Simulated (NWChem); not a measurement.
Energy and gradient calculation, with input and output: CH$_{4}$AlClS (part 2 of 4)

CH$_{4}$AlClS, SMILES C[S][AlH][Cl]; B3LYP/3-21G, RKS (NWChem 7.3.0). The geometry comes from this level: PBE0-D4/def2-TZVP.

Geometry of the input (Å):
```
C  -1.0039  0.8248  -0.5673
S  -0.8181  -0.9609  -0.2451
Al 1.1546  -0.9860  0.6295
Cl 1.9414  -2.8299  1.2258
H  -0.1237  1.3898  -0.2587
H  -1.1634  0.9711  -1.6345
H  -1.8706  1.1895  -0.0182
H  1.9756  0.3444  0.8127
```

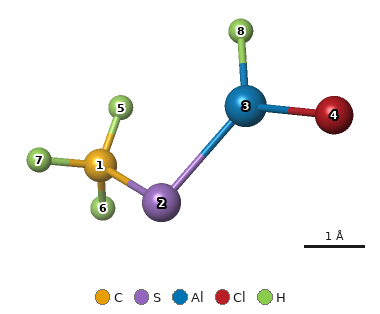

*The input geometry (ball-and-stick view, seen at a tilt; atoms are numbered from 1 in the order of the input). Sticks mark near contacts.*

**What the program printed, continued**
```
 Vector    7  Occ=2.000000D+00  E=-7.151937D+00
              MO Center=  1.9D+00, -2.8D+00,  1.2D+00, r^2= 5.9D-02
   Bfn.  Coefficient  Atom+Function         Bfn.  Coefficient  Atom+Function
  ----- ------------  ---------------      ----- ------------  ---------------
    39      0.845693  4 Cl py                38     -0.382823  4 Cl px
    40     -0.283230  4 Cl pz                43      0.078950  4 Cl py
    42     -0.035760  4 Cl px                47     -0.029604  4 Cl py
    44     -0.026450  4 Cl pz

 Vector    8  Occ=2.000000D+00  E=-7.146208D+00
              MO Center=  1.9D+00, -2.8D+00,  1.2D+00, r^2= 5.9D-02
   Bfn.  Coefficient  Atom+Function         Bfn.  Coefficient  Atom+Function
  ----- ------------  ---------------      ----- ------------  ---------------
    40      0.881782  4 Cl pz                38     -0.389268  4 Cl px
    39      0.119105  4 Cl py                44      0.079995  4 Cl pz
    42     -0.035314  4 Cl px                48     -0.025484  4 Cl pz

 Vector    9  Occ=2.000000D+00  E=-7.145419D+00
              MO Center=  1.9D+00, -2.8D+00,  1.2D+00, r^2= 5.9D-02
   Bfn.  Coefficient  Atom+Function         Bfn.  Coefficient  Atom+Function
  ----- ------------  ---------------      ----- ------------  ---------------
    38      0.802974  4 Cl px                39      0.461341  4 Cl py
    40      0.292162  4 Cl pz                42      0.073589  4 Cl px
    43      0.042229  4 Cl py                44      0.026782  4 Cl pz
    46     -0.025608  4 Cl px

 Vector   10  Occ=2.000000D+00  E=-5.856572D+00
              MO Center= -8.2D-01, -9.6D-01, -2.4D-01, r^2= 7.0D-02
   Bfn.  Coefficient  Atom+Function         Bfn.  Coefficient  Atom+Function
  ----- ------------  ---------------      ----- ------------  ---------------
    13      0.824204  2 S  py                12     -0.416909  2 S  px
    14     -0.294950  2 S  pz                17      0.081914  2 S  py
    16     -0.042004  2 S  px                21     -0.031554  2 S  py
    18     -0.029566  2 S  pz

 Vector   11  Occ=2.000000D+00  E=-5.850890D+00
              MO Center= -8.2D-01, -9.6D-01, -2.5D-01, r^2= 7.0D-02
   Bfn.  Coefficient  Atom+Function         Bfn.  Coefficient  Atom+Function
  ----- ------------  ---------------      ----- ------------  ---------------
    12      0.784649  2 S  px                13      0.497138  2 S  py
    14      0.279899  2 S  pz                16      0.076275  2 S  px
    17      0.047977  2 S  py                20     -0.029939  2 S  px
    18      0.027256  2 S  pz

 Vector   12  Occ=2.000000D+00  E=-5.847149D+00
              MO Center= -8.2D-01, -9.6D-01, -2.5D-01, r^2= 7.0D-02
   Bfn.  Coefficient  Atom+Function         Bfn.  Coefficient  Atom+Function
  ----- ------------  ---------------      ----- ------------  ---------------
    14      0.881313  2 S  pz                12     -0.389406  2 S  px
    13      0.118413  2 S  py                18      0.083393  2 S  pz
    16     -0.036847  2 S  px                22     -0.027769  2 S  pz

 Vector   13  Occ=2.000000D+00  E=-4.168327D+00
              MO Center=  1.2D+00, -9.9D-01,  6.3D-01, r^2= 1.3D-01
   Bfn.  Coefficient  Atom+Function         Bfn.  Coefficient  Atom+Function
  ----- ------------  ---------------      ----- ------------  ---------------
    24      1.006939  3 Al s                 23     -0.283580  3 Al s
    28      0.116225  3 Al s                 32     -0.035392  3 Al s

 Vector   14  Occ=2.000000D+00  E=-2.717752D+00
              MO Center=  1.2D+00, -9.8D-01,  6.3D-01, r^2= 1.3D-01
   Bfn.  Coefficient  Atom+Function         Bfn.  Coefficient  Atom+Function
  ----- ------------  ---------------      ----- ------------  ---------------
    26     -0.654055  3 Al py                25      0.621874  3 Al px
    27      0.363248  3 Al pz                30     -0.076836  3 Al py
    29      0.073518  3 Al px                31      0.042870  3 Al pz

 Vector   15  Occ=2.000000D+00  E=-2.717159D+00
              MO Center=  1.2D+00, -9.9D-01,  6.3D-01, r^2= 1.3D-01
   Bfn.  Coefficient  Atom+Function         Bfn.  Coefficient  Atom+Function
  ----- ------------  ---------------      ----- ------------  ---------------
    27      0.886098  3 Al pz                25     -0.391554  3 Al px
    26      0.119828  3 Al py                31      0.086648  3 Al pz
    29     -0.038295  3 Al px                35     -0.030581  3 Al pz

 Vector   16  Occ=2.000000D+00  E=-2.714210D+00
              MO Center=  1.2D+00, -9.8D-01,  6.3D-01, r^2= 1.3D-01
   Bfn.  Coefficient  Atom+Function         Bfn.  Coefficient  Atom+Function
  ----- ------------  ---------------      ----- ------------  ---------------
    26      0.711158  3 Al py                25      0.639084  3 Al px
    27      0.186232  3 Al pz                30      0.077500  3 Al py
    29      0.070590  3 Al px

 Vector   17  Occ=2.000000D+00  E=-8.267149D-01
              MO Center=  1.8D+00, -2.6D+00,  1.1D+00, r^2= 1.2D+00
   Bfn.  Coefficient  Atom+Function         Bfn.  Coefficient  Atom+Function
  ----- ------------  ---------------      ----- ------------  ---------------
    41      0.562478  4 Cl s                 45      0.508467  4 Cl s
    37     -0.459659  4 Cl s                 28      0.097112  3 Al s
    43      0.086607  4 Cl py                36      0.079478  4 Cl s
    24     -0.070289  3 Al s                  6      0.062432  1 C  s
    15      0.061818  2 S  s                 30     -0.060962  3 Al py

 Vector   18  Occ=2.000000D+00  E=-8.033120D-01
              MO Center= -7.6D-01, -7.6D-03, -3.5D-01, r^2= 1.9D+00
   Bfn.  Coefficient  Atom+Function         Bfn.  Coefficient  Atom+Function
  ----- ------------  ---------------      ----- ------------  ---------------
     6      0.471646  1 C  s                 15      0.345976  2 S  s
    11     -0.285722  2 S  s                 19      0.264387  2 S  s
     1     -0.158330  1 C  s                  2      0.144702  1 C  s
    17      0.112358  2 S  py                41     -0.102852  4 Cl s
    37      0.081133  4 Cl s                 45     -0.079577  4 Cl s

 Vector   19  Occ=2.000000D+00  E=-6.546738D-01
              MO Center= -7.8D-01,  7.6D-02, -3.7D-01, r^2= 2.5D+00
   Bfn.  Coefficient  Atom+Function         Bfn.  Coefficient  Atom+Function
  ----- ------------  ---------------      ----- ------------  ---------------
     6      0.473312  1 C  s                 19     -0.454901  2 S  s
    15     -0.346679  2 S  s                 11      0.301198  2 S  s
     1     -0.142466  1 C  s                  2      0.136041  1 C  s
     4      0.115498  1 C  py                49      0.110521  5 H  s
    51      0.110638  6 H  s                 53      0.110627  7 H  s

 Vector   20  Occ=2.000000D+00  E=-4.743443D-01
              MO Center= -1.7D-01,  1.8D-01, -1.1D-01, r^2= 3.8D+00
   Bfn.  Coefficient  Atom+Function         Bfn.  Coefficient  Atom+Function
  ----- ------------  ---------------      ----- ------------  ---------------
     3      0.243424  1 C  px                28      0.240588  3 Al s
    49      0.201144  5 H  s                  7      0.197663  1 C  px
    16      0.177103  2 S  px                50      0.152610  5 H  s
    24     -0.147332  3 Al s                  4      0.140423  1 C  py
     8      0.119413  1 C  py                20      0.106172  2 S  px

 Vector   21  Occ=2.000000D+00  E=-4.505423D-01
              MO Center= -1.2D+00,  8.0D-01, -6.4D-01, r^2= 1.4D+00
   Bfn.  Coefficient  Atom+Function         Bfn.  Coefficient  Atom+Function
  ----- ------------  ---------------      ----- ------------  ---------------
     5      0.348301  1 C  pz                 9      0.291703  1 C  pz
    51     -0.207358  6 H  s                 53      0.208172  7 H  s
    52     -0.156868  6 H  s                 54      0.157531  7 H  s
     3     -0.153629  1 C  px                 7     -0.128617  1 C  px
    18      0.120511  2 S  pz                22      0.083548  2 S  pz

 Vector   22  Occ=2.000000D+00  E=-4.324154D-01
              MO Center=  5.6D-01, -8.0D-01,  3.4D-01, r^2= 6.7D+00
   Bfn.  Coefficient  Atom+Function         Bfn.  Coefficient  Atom+Function
  ----- ------------  ---------------      ----- ------------  ---------------
    28      0.288417  3 Al s                 43      0.275845  4 Cl py
     3     -0.229682  1 C  px                 7     -0.198303  1 C  px
    47      0.176599  4 Cl py                24     -0.165881  3 Al s
    45     -0.160800  4 Cl s                 41     -0.134707  4 Cl s
    39     -0.130638  4 Cl py                49     -0.124685  5 H  s

 Vector   23  Occ=2.000000D+00  E=-3.942835D-01
              MO Center=  8.8D-02, -5.7D-01,  1.0D-01, r^2= 4.6D+00
   Bfn.  Coefficient  Atom+Function         Bfn.  Coefficient  Atom+Function
  ----- ------------  ---------------      ----- ------------  ---------------
    17      0.323923  2 S  py                 4     -0.252000  1 C  py
     8     -0.246753  1 C  py                19     -0.199090  2 S  s
    29      0.173879  3 Al px                43      0.170171  4 Cl py
    13     -0.156581  2 S  py                21      0.154886  2 S  py
    47      0.135263  4 Cl py                56      0.131195  8 H  s

 Vector   24  Occ=2.000000D+00  E=-3.619794D-01
              MO Center=  1.5D+00, -1.3D+00,  8.5D-01, r^2= 4.7D+00
   Bfn.  Coefficient  Atom+Function         Bfn.  Coefficient  Atom+Function
  ----- ------------  ---------------      ----- ------------  ---------------
    43      0.299529  4 Cl py                30     -0.262436  3 Al py
    42     -0.261540  4 Cl px                56     -0.252987  8 H  s
    47      0.226962  4 Cl py                46     -0.192824  4 Cl px
    55     -0.181416  8 H  s                 44     -0.155960  4 Cl pz
    39     -0.140742  4 Cl py                26      0.130854  3 Al py

 Vector   25  Occ=2.000000D+00  E=-3.412326D-01
              MO Center=  1.8D+00, -2.7D+00,  1.2D+00, r^2= 1.7D+00
   Bfn.  Coefficient  Atom+Function         Bfn.  Coefficient  Atom+Function
  ----- ------------  ---------------      ----- ------------  ---------------
    44      0.525259  4 Cl pz                48      0.436356  4 Cl pz
    40     -0.245834  4 Cl pz                42     -0.232106  4 Cl px
    46     -0.192817  4 Cl px                31      0.122974  3 Al pz
    38      0.108631  4 Cl px                43      0.070818  4 Cl py
    35      0.069406  3 Al pz                47      0.058834  4 Cl py

 Vector   26  Occ=2.000000D+00  E=-3.326505D-01
              MO Center=  1.3D+00, -2.2D+00,  8.4D-01, r^2= 4.2D+00
   Bfn.  Coefficient  Atom+Function         Bfn.  Coefficient  Atom+Function
  ----- ------------  ---------------      ----- ------------  ---------------
    42      0.401683  4 Cl px                46      0.329290  4 Cl px
    43      0.310836  4 Cl py                19      0.277056  2 S  s
    47      0.242321  4 Cl py                38     -0.186961  4 Cl px
    17     -0.166286  2 S  py                39     -0.144654  4 Cl py
    44      0.135627  4 Cl pz                16     -0.116440  2 S  px

 Vector   27  Occ=2.000000D+00  E=-2.997739D-01
              MO Center= -6.1D-02, -1.0D+00,  9.5D-02, r^2= 4.5D+00
   Bfn.  Coefficient  Atom+Function         Bfn.  Coefficient  Atom+Function
  ----- ------------  ---------------      ----- ------------  ---------------
    16      0.369932  2 S  px                20      0.336685  2 S  px
    56     -0.250267  8 H  s                 42      0.210758  4 Cl px
    21      0.182615  2 S  py                46      0.180543  4 Cl px
    12     -0.177916  2 S  px                29     -0.176243  3 Al px
    17      0.174933  2 S  py                50     -0.150114  5 H  s

 Vector   28  Occ=2.000000D+00  E=-2.685689D-01
              MO Center= -6.3D-01, -8.9D-01, -1.7D-01, r^2= 2.6D+00
   Bfn.  Coefficient  Atom+Function         Bfn.  Coefficient  Atom+Function
  ----- ------------  ---------------      ----- ------------  ---------------
    18      0.464229  2 S  pz                22      0.466324  2 S  pz
    14     -0.222305  2 S  pz                16     -0.204984  2 S  px
    20     -0.205931  2 S  px                52      0.134892  6 H  s
    54     -0.135353  7 H  s                 31      0.124708  3 Al pz
    48     -0.120388  4 Cl pz                44     -0.116255  4 Cl pz

 Vector   29  Occ=0.000000D+00  E=-5.806081D-02
              MO Center=  1.1D+00, -9.9D-01,  5.9D-01, r^2= 4.0D+00
   Bfn.  Coefficient  Atom+Function         Bfn.  Coefficient  Atom+Function
  ----- ------------  ---------------      ----- ------------  ---------------
    35      0.605553  3 Al pz                31      0.460628  3 Al pz
    22     -0.305339  2 S  pz                33     -0.267415  3 Al px
    48     -0.232951  4 Cl pz                29     -0.203342  3 Al px
    18     -0.197096  2 S  pz                27     -0.181285  3 Al pz
    44     -0.170958  4 Cl pz                20      0.134861  2 S  px

 Vector   30  Occ=0.000000D+00  E=-1.922290D-02
              MO Center=  9.5D-01, -1.4D+00,  5.9D-01, r^2= 4.8D+00
   Bfn.  Coefficient  Atom+Function         Bfn.  Coefficient  Atom+Function
  ----- ------------  ---------------      ----- ------------  ---------------
    32      1.408660  3 Al s                 19     -0.679673  2 S  s
    45     -0.597405  4 Cl s                 56     -0.449105  8 H  s
    34     -0.417176  3 Al py                20     -0.373506  2 S  px
    47     -0.355933  4 Cl py                28      0.249197  3 Al s
     6      0.236522  1 C  s                 46      0.236214  4 Cl px

 Vector   31  Occ=0.000000D+00  E= 1.486289D-02
              MO Center=  2.4D-01, -1.9D-01,  1.2D-01, r^2= 5.3D+00
   Bfn.  Coefficient  Atom+Function         Bfn.  Coefficient  Atom+Function
  ----- ------------  ---------------      ----- ------------  ---------------
     6      1.099782  1 C  s                 33      0.664900  3 Al px
    34     -0.647490  3 Al py                21     -0.474593  2 S  py
    32     -0.473706  3 Al s                 20      0.447701  2 S  px
    56      0.435501  8 H  s                 45     -0.431892  4 Cl s
    35      0.380963  3 Al pz                 8     -0.304325  1 C  py

 Vector   32  Occ=0.000000D+00  E= 4.891058D-02
              MO Center=  5.9D-01, -6.5D-01,  3.3D-01, r^2= 6.6D+00
   Bfn.  Coefficient  Atom+Function         Bfn.  Coefficient  Atom+Function
  ----- ------------  ---------------      ----- ------------  ---------------
    19      1.168161  2 S  s                 33      0.957469  3 Al px
    21      0.725712  2 S  py                 8      0.700482  1 C  py
     6     -0.523888  1 C  s                 35      0.451915  3 Al pz
    56     -0.452061  8 H  s                 45     -0.418574  4 Cl s
    47     -0.260825  4 Cl py                 4      0.252689  1 C  py

 Vector   33  Occ=0.000000D+00  E= 1.236137D-01
              MO Center=  7.7D-01,  1.3D-01,  3.1D-01, r^2= 7.4D+00
   Bfn.  Coefficient  Atom+Function         Bfn.  Coefficient  Atom+Function
  ----- ------------  ---------------      ----- ------------  ---------------
    32      1.077265  3 Al s                 28     -0.914924  3 Al s
    34      0.829546  3 Al py                 6     -0.693534  1 C  s
    33      0.641859  3 Al px                52      0.644047  6 H  s
    54      0.644685  7 H  s                 56     -0.626762  8 H  s
     8     -0.496709  1 C  py                21     -0.437622  2 S  py

 Vector   34  Occ=0.000000D+00  E= 1.402689D-01
              MO Center= -3.9D-01,  6.1D-01, -2.7D-01, r^2= 5.8D+00
   Bfn.  Coefficient  Atom+Function         Bfn.  Coefficient  Atom+Function
  ----- ------------  ---------------      ----- ------------  ---------------
    50     -1.012467  5 H  s                  7      0.971998  1 C  px
    52      0.867905  6 H  s                 54      0.867650  7 H  s
     6     -0.634785  1 C  s                 33     -0.587555  3 Al px
    34     -0.581517  3 Al py                29      0.412001  3 Al px
     9      0.397871  1 C  pz                30      0.282727  3 Al py

 Vector   35  Occ=0.000000D+00  E= 1.561344D-01
              MO Center= -1.5D+00,  1.0D+00, -7.9D-01, r^2= 2.7D+00
   Bfn.  Coefficient  Atom+Function         Bfn.  Coefficient  Atom+Function
  ----- ------------  ---------------      ----- ------------  ---------------
    52      1.388442  6 H  s                 54     -1.394448  7 H  s
     9      1.232286  1 C  pz                 7     -0.534810  1 C  px
     5      0.312986  1 C  pz                22     -0.204632  2 S  pz
     8      0.166728  1 C  py                 3     -0.136522  1 C  px
    51      0.107479  6 H  s                 53     -0.107014  7 H  s
```

Run time: the NWChem run behind this (8 atoms in its input) took 9.9 s of wall time on one thread of AMD EPYC 9R45 (Zen 5). The command was `nwchem struct.nw > struct.out`. The host was shared with other jobs, which can slow a run.
